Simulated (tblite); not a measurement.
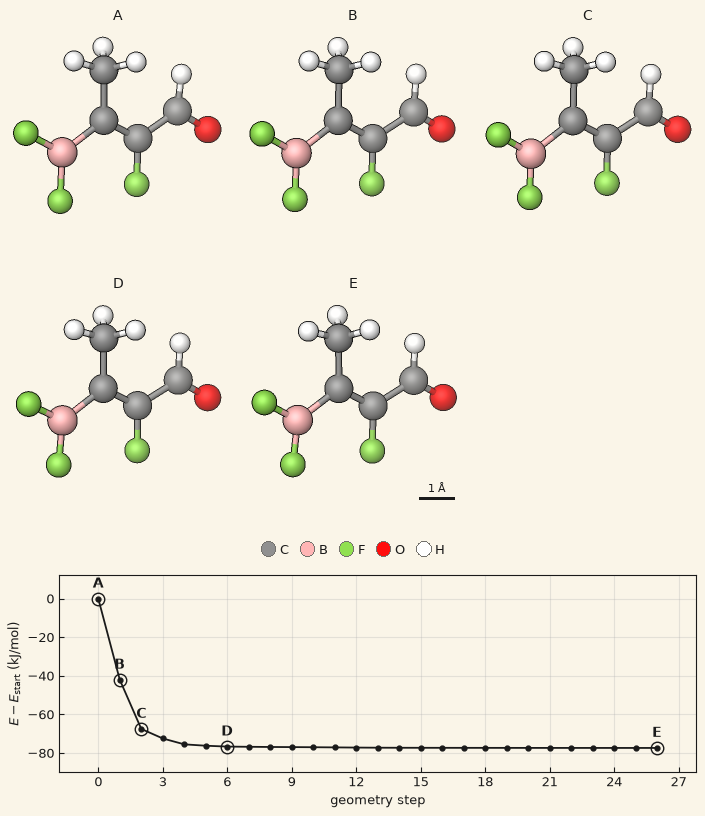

Frames of a relaxation of C₄H₄BF₃O, marked on the history of the run. Style: ball-and-stick. Shown at a tilt.

Theory: GFN2-xTB geometry optimisation, gas phase in tblite 0.8.0. 

**Describe the path.**

The largest move after the best rigid fit is that of an F atom, 0.17 Å. Largest moves by element: F 0.17 Å, H 0.07 Å, C 0.07 Å, B 0.02 Å, O 0.02 Å. Near-neighbour distances that change, for instance: B–F 1.446 → 1.309 Å, B–F 1.435 → 1.319 Å, C–O 1.254 → 1.200 Å, C–H 1.116 → 1.088 Å. Among the angles between lasting bonds that change: C–C–H 122.1° → 113.6°, C–B–F 120.5° → 125.2°, F–B–F 118.9° → 114.4°. After 26 geometry steps the energy has fallen by 77.4 kJ/mol. From step 0 to 1: a C atom moves most (0.06 Å), energy −42.0 kJ/mol. From step 1 to 2: an F atom moves most (0.06 Å), energy −25.5 kJ/mol. From step 2 to 6: the B atom moves most (0.06 Å), energy −9.14 kJ/mol. From step 6 to 26: F and H atoms move most (0.05 Å), energy −0.70 kJ/mol.

The GFN2-xTB geometry optimisation behind this (13 atoms in its input) took 1.2 s (wall time) on one thread of Intel Xeon at 2.5 GHz, with a peak memory of 0.18 GiB. The host was shared with other jobs.
